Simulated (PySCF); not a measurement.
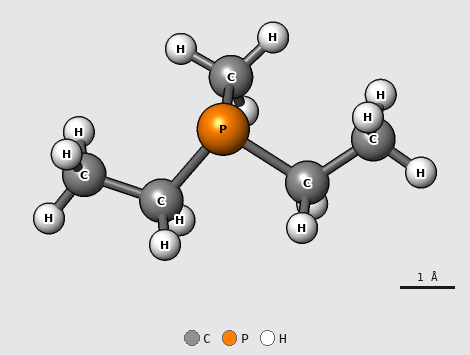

**Figure 1.** The input geometry (ball-and-stick view, seen at a tilt).

C5H13P: NMR shielding calculation

The run: NMR shielding calculation of C5H13P, SMILES CCP(C)CC. Method and program: GIAO TPSS/pcSseg-1 NMR shielding, non-relativistic, gas phase (PySCF 2.14.0).

The run did not end well. The geometry comes from this level: GFN2-xTB.

**Input file**
```
{"job": {"kind": "nmr", "xc": "TPSS", "basis": "pcSseg-1", "pop": false, "scf": {"diis": false, "max_cycle": 54}}, "charge": 0, "multiplicity": 1}
C      2.771330     0.089681     0.262583
C      1.486429    -0.511454    -0.289979
P     -0.000958    -0.066150     0.746876
C     -0.248315     1.668745     0.142551
C     -1.268925    -0.916907    -0.327622
C     -2.687203    -0.712708     0.186864
H      2.735901     1.176418     0.234710
H      3.628603    -0.238066    -0.322883
H      2.920489    -0.218632     1.295118
H      1.325725    -0.189620    -1.323394
H      1.561942    -1.602478    -0.282517
H     -0.239091     1.715533    -0.946139
H      0.542213     2.300989     0.541596
H     -1.198672     2.043868     0.516817
H     -1.179562    -0.558628    -1.357821
H     -1.027389    -1.983523    -0.317114
H     -2.965721     0.338281     0.153221
H     -3.397507    -1.272577    -0.419263
H     -2.769091    -1.053523     1.216814
```

The first line tells a small driver script what to run in PySCF; the rest is the geometry in Å.

Machine: 1 CPU thread, shared host.

Command:
```bash
OMP_NUM_THREADS=1 python <driver script> task.json out
```

**What the program printed**
```
final grid: 137808 points
cycle   1  E = -539.6280077664  dE =  8.366e-02  |g| = 6.293e-01  |ddm| = 3.739e+00
cycle   2  E = -539.5135926090  dE =  1.144e-01  |g| = 8.992e-01  |ddm| = 1.401e+00
cycle   3  E = -539.2613810562  dE =  2.522e-01  |g| = 1.374e+00  |ddm| = 1.916e+00
cycle   4  E = -538.5966499540  dE =  6.647e-01  |g| = 1.984e+00  |ddm| = 3.104e+00
cycle   5  E = -537.3701515806  dE =  1.226e+00  |g| = 3.109e+00  |ddm| = 4.995e+00
cycle   6  E = -533.6675954821  dE =  3.703e+00  |g| = 4.216e+00  |ddm| = 9.948e+00
cycle   7  E = -528.1231418757  dE =  5.544e+00  |g| = 6.698e+00  |ddm| = 1.068e+01
cycle   8  E = -514.0653194636  dE =  1.406e+01  |g| = 6.923e+00  |ddm| = 3.446e+01
cycle   9  E = -498.9364592595  dE =  1.513e+01  |g| = 1.108e+01  |ddm| = 3.492e+01
cycle  10  E = -413.8850936595  dE =  8.505e+01  |g| = 1.553e+01  |ddm| = 6.538e+01
cycle  11  E = -357.9143373453  dE =  5.597e+01  |g| = 1.556e+01  |ddm| = 6.638e+01
cycle  12  E = -340.9969642147  dE =  1.692e+01  |g| = 2.583e+01  |ddm| = 3.021e+01
cycle  13  E = -313.5960996091  dE =  2.740e+01  |g| = 1.497e+01  |ddm| = 3.132e+01
cycle  14  E = -341.0266596584  dE = -2.743e+01  |g| = 2.763e+01  |ddm| = 3.377e+01
cycle  15  E = -307.3374994728  dE =  3.369e+01  |g| = 1.554e+01  |ddm| = 3.539e+01
cycle  16  E = -246.9422660985  dE =  6.040e+01  |g| = 2.887e+01  |ddm| = 3.740e+01
cycle  17  E = -254.6500180684  dE = -7.708e+00  |g| = 2.136e+01  |ddm| = 3.797e+01
cycle  18  E = -249.4401784489  dE =  5.210e+00  |g| = 2.965e+01  |ddm| = 3.729e+01
cycle  19  E = -252.2247728670  dE = -2.785e+00  |g| = 2.197e+01  |ddm| = 3.740e+01
cycle  20  E = -249.3148113834  dE =  2.910e+00  |g| = 2.974e+01  |ddm| = 3.727e+01
cycle  21  E = -251.8947728278  dE = -2.580e+00  |g| = 2.203e+01  |ddm| = 3.726e+01
cycle  22  E = -249.3147764337  dE =  2.580e+00  |g| = 2.974e+01  |ddm| = 3.726e+01
cycle  23  E = -251.8669537679  dE = -2.552e+00  |g| = 2.203e+01  |ddm| = 3.726e+01
cycle  24  E = -249.3149740262  dE =  2.552e+00  |g| = 2.974e+01  |ddm| = 3.726e+01
cycle  25  E = -251.8646822638  dE = -2.550e+00  |g| = 2.203e+01  |ddm| = 3.726e+01
cycle  26  E = -249.3149936414  dE =  2.550e+00  |g| = 2.974e+01  |ddm| = 3.726e+01
cycle  27  E = -251.8644975678  dE = -2.550e+00  |g| = 2.203e+01  |ddm| = 3.726e+01
cycle  28  E = -249.3149953020  dE =  2.550e+00  |g| = 2.974e+01  |ddm| = 3.726e+01
cycle  29  E = -251.8644825620  dE = -2.549e+00  |g| = 2.203e+01  |ddm| = 3.726e+01
cycle  30  E = -249.3149954381  dE =  2.549e+00  |g| = 2.974e+01  |ddm| = 3.726e+01
cycle  31  E = -251.8644813430  dE = -2.549e+00  |g| = 2.203e+01  |ddm| = 3.726e+01
cycle  32  E = -249.3149954492  dE =  2.549e+00  |g| = 2.974e+01  |ddm| = 3.726e+01
cycle  33  E = -251.8644812440  dE = -2.549e+00  |g| = 2.203e+01  |ddm| = 3.726e+01
cycle  34  E = -249.3149954501  dE =  2.549e+00  |g| = 2.974e+01  |ddm| = 3.726e+01
cycle  35  E = -251.8644812359  dE = -2.549e+00  |g| = 2.203e+01  |ddm| = 3.726e+01
cycle  36  E = -249.3149954502  dE =  2.549e+00  |g| = 2.974e+01  |ddm| = 3.726e+01
cycle  37  E = -251.8644812353  dE = -2.549e+00  |g| = 2.203e+01  |ddm| = 3.726e+01
cycle  38  E = -249.3149954502  dE =  2.549e+00  |g| = 2.974e+01  |ddm| = 3.726e+01
cycle  39  E = -251.8644812352  dE = -2.549e+00  |g| = 2.203e+01  |ddm| = 3.726e+01
cycle  40  E = -249.3149954502  dE =  2.549e+00  |g| = 2.974e+01  |ddm| = 3.726e+01
cycle  41  E = -251.8644812352  dE = -2.549e+00  |g| = 2.203e+01  |ddm| = 3.726e+01
cycle  42  E = -249.3149954502  dE =  2.549e+00  |g| = 2.974e+01  |ddm| = 3.726e+01
cycle  43  E = -251.8644812352  dE = -2.549e+00  |g| = 2.203e+01  |ddm| = 3.726e+01
cycle  44  E = -249.3149954502  dE =  2.549e+00  |g| = 2.974e+01  |ddm| = 3.726e+01
cycle  45  E = -251.8644812352  dE = -2.549e+00  |g| = 2.203e+01  |ddm| = 3.726e+01
cycle  46  E = -249.3149954502  dE =  2.549e+00  |g| = 2.974e+01  |ddm| = 3.726e+01
cycle  47  E = -251.8644812352  dE = -2.549e+00  |g| = 2.203e+01  |ddm| = 3.726e+01
cycle  48  E = -249.3149954502  dE =  2.549e+00  |g| = 2.974e+01  |ddm| = 3.726e+01
cycle  49  E = -251.8644812352  dE = -2.549e+00  |g| = 2.203e+01  |ddm| = 3.726e+01
cycle  50  E = -249.3149954502  dE =  2.549e+00  |g| = 2.974e+01  |ddm| = 3.726e+01
cycle  51  E = -251.8644812352  dE = -2.549e+00  |g| = 2.203e+01  |ddm| = 3.726e+01
cycle  52  E = -249.3149954502  dE =  2.549e+00  |g| = 2.974e+01  |ddm| = 3.726e+01
cycle  53  E = -251.8644812352  dE = -2.549e+00  |g| = 2.203e+01  |ddm| = 3.726e+01
cycle  54  E = -249.3149954502  dE =  2.549e+00  |g| = 2.974e+01  |ddm| = 3.726e+01
SCF not converged, last energy = -249.3149954502
```

**What the run reported**

- outcome: not converged
- total energy: −249.314995 hartree
- HOMO: −105.97 eV
- LUMO: −100.63 eV
- dipole moment: 173.40 D
- wall time: 3.1 min
- peak memory: 0.5 GiB

Some settings of this run were drawn to be unusual or wrong. The run did not converge. At least one of its steps failed, so the values that rest on that step are not results.

Hardware used: one thread of Arm Neoverse N1. The machine was shared with other jobs.
